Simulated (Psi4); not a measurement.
## Single-point calculation, with input and output: Si$_{2}$NH$_{6}$ (charge +1)

The run: single-point calculation of Si$_{2}$NH$_{6}$, charge +1. Method and program: HF/cc-pVDZ-F12, RHF (Psi4 1.11).

The geometry is that of the parent species in another charge or spin state. The geometry comes from this level: PBE0-D4/def2-TZVP.

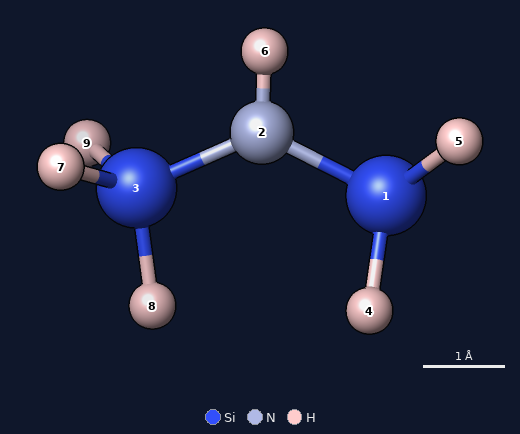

**Figure 1.** The structure (ball-and-stick view, seen at a tilt; atoms are numbered from 1 in the order of the input).

The input (input.inp)
```
memory 1.6 GB

molecule mol {
  1 1
  Si    -1.200900     0.925300    -0.948400
  N      0.196900     0.625800     0.025200
  Si     0.611700    -0.820500     0.880200
  H     -1.616500    -0.372000    -1.554500
  H     -0.842900     1.913400    -2.010900
  H      0.764100     1.439300     0.222200
  H      1.982600    -1.276500     0.525400
  H     -0.378200    -1.853400     0.488500
  H      0.571600    -0.627700     2.355400
  symmetry c1
}

set basis cc-pVDZ-F12
set puream true
set scf_type df

E = energy('scf')
print_variables()
```

Launched with:
```bash
psi4 -n 1 input.inp input.out
```

The program's output
```
Psi4 1.11 release

   => Loading Basis Set <=

    Name: CC-PVDZ-F12
    Role: ORBITAL
    Keyword: BASIS

         ---------------------------------------------------------
                                   SCF
                              RHF Reference
                        1 Threads,   1525 MiB Core
         ---------------------------------------------------------

  ==> Geometry <==

    Molecular point group: c1
    Full point group: C1

    Geometry (in Angstrom), charge = 1, multiplicity = 1:

       Center              X                  Y                   Z               Mass
    ------------   -----------------  -----------------  -----------------  -----------------
         SI          -1.026667594682     0.781726714825    -0.928284648700    27.976926534650
         N            0.371132405318     0.482226714825     0.045315351300    14.003074004430
         SI           0.785932405318    -0.964073285175     0.900315351300    27.976926534650
         H           -1.442267594682    -0.515573285175    -1.534384648700     1.007825032230
         H           -0.668667594682     1.769826714825    -1.990784648700     1.007825032230
         H            0.938332405318     1.295726714825     0.242315351300     1.007825032230
         H            2.156832405318    -1.420073285175     0.545515351300     1.007825032230
         H           -0.203967594682    -1.996973285175     0.508615351300     1.007825032230
         H            0.745832405318    -0.771273285175     2.375515351300     1.007825032230

  Running in c1 symmetry.

  Rotational constants: A =      0.92088  B =      0.10501  C =      0.09845 [cm^-1]
  Rotational constants: A =  27607.23634  B =   3148.02463  C =   2951.52028 [MHz]
  Nuclear repulsion =  147.533691464414403

  Charge       = 1
  Multiplicity = 1
  Electrons    = 40
  Nalpha       = 20
  Nbeta        = 20

  ==> Algorithm <==

  SCF Algorithm Type is DF.
  DIIS enabled.
  MOM disabled.
  Fractional occupation disabled.
  Guess Type is SAD.
  Energy threshold   = 1.00e-06
  Density threshold  = 1.00e-06
  Integral threshold = 1.00e-12

  ==> Primary Basis <==

  Basis Set: CC-PVDZ-F12
    Blend: CC-PVDZ-F12
    Number of shells: 72
    Number of basis functions: 162
    Number of Cartesian functions: 170
    Spherical Harmonics?: true
    Max angular momentum: 2

   => Loading Basis Set <=

    Name: (CC-PVDZ-F12 AUX)
    Role: JKFIT
    Keyword: DF_BASIS_SCF

  ==> Integral Setup <==

  DFHelper Memory: AOs need 0.091 GiB; user supplied 1.118 GiB.
  SCF_SUBTYPE=INCORE selected. In-core MEM_DF algorithm will be used.
  Using in-core AOs.

  ==> MemDFJK: Density-Fitted J/K Matrices <==

    J tasked:                   Yes
    K tasked:                   Yes
    wK tasked:                   No
    Memory [MiB]:              1144
    Algorithm:                 Core
    Schwarz Cutoff:           1E-12
    Mask sparsity (%):       2.0500
    Fitting Condition:        1E-10

   => Auxiliary Basis Set <=

  Basis Set: (CC-PVDZ-F12 AUX)
    Blend: DEF2-UNIVERSAL-JKFIT
    Number of shells: 137
    Number of basis functions: 441
    Number of Cartesian functions: 523
    Spherical Harmonics?: true
    Max angular momentum: 4

  Minimum eigenvalue in the overlap matrix is 6.9084205099E-04.
  Reciprocal condition number of the overlap matrix is 8.0711224444E-05.
    Using symmetric orthogonalization.

  ==> Pre-Iterations <==

  SCF Guess: Superposition of Atomic Densities via on-the-fly atomic UHF (no occupation information).

   -------------------------
    Irrep   Nso     Nmo
   -------------------------
     A        162     162
   -------------------------
    Total     162     162
   -------------------------

  ==> Iterations <==

                           Total Energy        Delta E     RMS |[F,P]|

   @DF-RHF iter SAD:  -635.11915884814130   -6.35119e+02   0.00000e+00
   @DF-RHF iter   1:  -635.45524732408592   -3.36088e-01   3.04469e-03 DIIS/ADIIS
   @DF-RHF iter   2:  -635.54070856356714   -8.54612e-02   2.01756e-03 DIIS/ADIIS
   @DF-RHF iter   3:  -635.58696931909765   -4.62608e-02   3.47883e-04 DIIS/ADIIS
   @DF-RHF iter   4:  -635.58949866905084   -2.52935e-03   6.83273e-05 DIIS
   @DF-RHF iter   5:  -635.58965179283734   -1.53124e-04   1.99572e-05 DIIS
   @DF-RHF iter   6:  -635.58966618898739   -1.43962e-05   6.93713e-06 DIIS
   @DF-RHF iter   7:  -635.58966872483893   -2.53585e-06   2.69311e-06 DIIS
   @DF-RHF iter   8:  -635.58966923597734   -5.11138e-07   6.76852e-07 DIIS
  Energy and wave function converged.

  ==> Post-Iterations <==

    Orbital Energies [Eh]
    ---------------------

    Doubly Occupied:

       1A    -69.085291     2A    -68.949682     3A    -15.791958
       4A     -6.427710     5A     -6.297690     6A     -4.534435
       7A     -4.531730     8A     -4.531622     9A     -4.404887
      10A     -4.403577    11A     -4.403194    12A     -1.368357
      13A     -0.953232    14A     -0.920102    15A     -0.812440
      16A     -0.744577    17A     -0.715307    18A     -0.690577
      19A     -0.638350    20A     -0.603619

    Virtual:

      21A     -0.238094    22A     -0.102239    23A     -0.085986
      24A     -0.067123    25A     -0.060176    26A     -0.049126
      27A     -0.043974    28A     -0.038590    29A     -0.024368
      30A     -0.015553    31A     -0.001769    32A      0.006072
      33A      0.020235    34A      0.027566    35A      0.031202
      36A      0.043687    37A      0.050331    38A      0.095778
      39A      0.106298    40A      0.113763    41A      0.150011
      42A      0.174513    43A      0.189619    44A      0.205888
      45A      0.215071    46A      0.219592    47A      0.243111
      48A      0.252859    49A      0.259701    50A      0.270260
      51A      0.290320    52A      0.310577    53A      0.334920
      54A      0.343585    55A      0.363978    56A      0.381886
      57A      0.443666    58A      0.451407    59A      0.471716
      60A      0.473195    61A      0.508355    62A      0.515018
      63A      0.539763    64A      0.555007    65A      0.576919
      66A      0.607983    67A      0.633733    68A      0.650972
      69A      0.664644    70A      0.667472    71A      0.695958
      72A      0.703386    73A      0.751978    74A      0.760251
      75A      0.768898    76A      0.795413    77A      0.819722
      78A      0.834759    79A      0.855704    80A      0.884670
      81A      0.941139    82A      0.965095    83A      0.966488
      84A      1.005833    85A      1.066954    86A      1.073409
      87A      1.099089    88A      1.139479    89A      1.173814
      90A      1.207716    91A      1.224938    92A      1.256288
      93A      1.273059    94A      1.281530    95A      1.314346
      96A      1.332772    97A      1.341064    98A      1.365035
      99A      1.383067   100A      1.434566   101A      1.451677
     102A      1.487081   103A      1.506691   104A      1.542785
     105A      1.589593   106A      1.648052   107A      1.807685
     108A      2.012281   109A      2.746122   110A      2.783485
     111A      2.815367   112A      2.854855   113A      2.866441
     114A      2.880135   115A      2.885437   116A      2.909847
     117A      2.933021   118A      2.941363   119A      2.960523
     120A      2.977076   121A      2.999293   122A      3.019300
     123A      3.022741   124A      3.037006   125A      3.052089
     126A      3.094579   127A      3.124751   128A      3.153135
     129A      3.165284   130A      3.188066   131A      3.268761
     132A      3.287658   133A      3.366711   134A      3.410083
     135A      3.515234   136A      3.728620   137A      3.855437
     138A      4.180811   139A      4.229268   140A      4.355389
     141A      4.422442   142A      4.782283   143A      5.483062
     144A      5.521270   145A      5.540753   146A      5.616870
     147A      5.678866   148A      5.719539   149A      5.763760
     150A      5.819884   151A      5.845219   152A      5.900253
     153A      8.257563   154A     12.934742   155A     13.244507
     156A     13.375515   157A     16.307129   158A     16.317350
     159A     16.343942   160A     16.446130   161A     16.447062
     162A     16.472817

    Final Occupation by Irrep:
              A
    DOCC [    20 ]
    NA   [    20 ]
    NB   [    20 ]

  @DF-RHF Final Energy:  -635.58966923597734

   => Energetics <=

    Nuclear Repulsion Energy =            147.5336914644144031
    One-Electron Energy =               -1164.6299763701354095
    Two-Electron Energy =                 381.5066156697436099
    Total Energy =                       -635.5896692359773397

Computation Completed

Properties will be evaluated at   0.000000,   0.000000,   0.000000 [a0]

Properties computed using the SCF density matrix

 Multipole Moments:

 ------------------------------------------------------------------------------------
     Multipole            Electronic (a.u.)      Nuclear  (a.u.)        Total (a.u.)
 ------------------------------------------------------------------------------------

 L = 1.  Multiply by 2.5417464519 to convert [e a0] to [Debye]
 Dipole X            :         -2.7301184            1.4243407           -1.3057777
 Dipole Y            :          2.9362569           -1.5412695            1.3949874
 Dipole Z            :         -1.0285417            0.1368717           -0.8916700
 Magnitude           :                                                    2.1085826

 ------------------------------------------------------------------------------------

	total time  =          5 seconds =       0.08 minutes

  Variable Map:
  ----------------------------------------------------------------------------
  "CURRENT ENERGY"           =>    -635.589669235977
  "CURRENT REFERENCE ENERGY" =>    -635.589669235977
  "DD SOLVATION ENERGY"      =>       0.000000000000
  "HF KINETIC ENERGY"        =>     635.382593549939
  "HF POTENTIAL ENERGY"      =>   -1270.972262785916
  "HF TOTAL ENERGY"          =>    -635.589669235977
  "HF VIRIAL RATIO"          =>       2.000325907080
  "NUCLEAR REPULSION ENERGY" =>     147.533691464414
  "ONE-ELECTRON ENERGY"      =>   -1164.629976370135
  "PCM POLARIZATION ENERGY"  =>       0.000000000000
  "PE ENERGY"                =>       0.000000000000
  "SCF ITERATION ENERGY"     =>    -635.589669235977
  "SCF ITERATIONS"           =>       8.000000000000
  "SCF TOTAL ENERGY"         =>    -635.589669235977
  "TWO-ELECTRON ENERGY"      =>     381.506615669744

  Array Variable Map:
  ----------------------------------------------------------------------------
  "CURRENT DIPOLE"           =>      -1.305777717097 ... -0.891670003931 1 by 3
  "SCF DIPOLE"               =>      -1.305777717097 ... -0.891670003931 1 by 3
  "SCF TOTAL ENERGIES"       =>    -635.119158848141 ... -635.589669235977 1 by 9

    Psi4 run time: 0:00:04.75
```

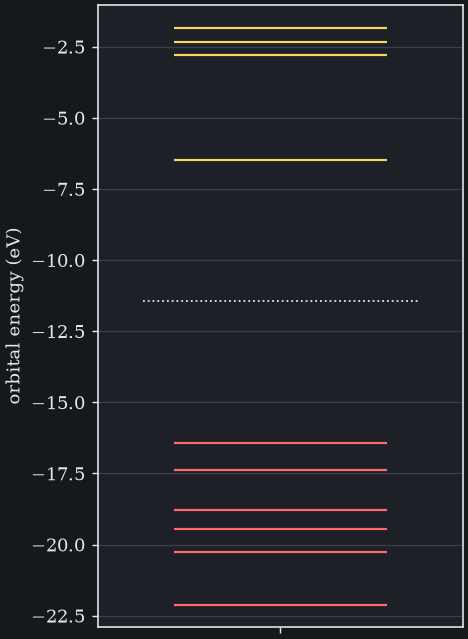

**Figure 2.** Orbital energies near the frontier; the dotted line parts filled from empty levels, and levels within 0.02 eV of each other stand side by side. Highest filled −16.43 eV, lowest empty −6.48 eV, 9.95 eV apart.

Results in brief

```csv
quantity,value
outcome,converged
total energy,−635.589669 hartree
basis functions,162
HOMO,−16.43 eV
LUMO,−6.48 eV
hardware,"1 thread of AMD EPYC (Zen 2), 12 GiB of memory available, shared host"
wall time,6.3 s
peak memory,0.35 GiB
```
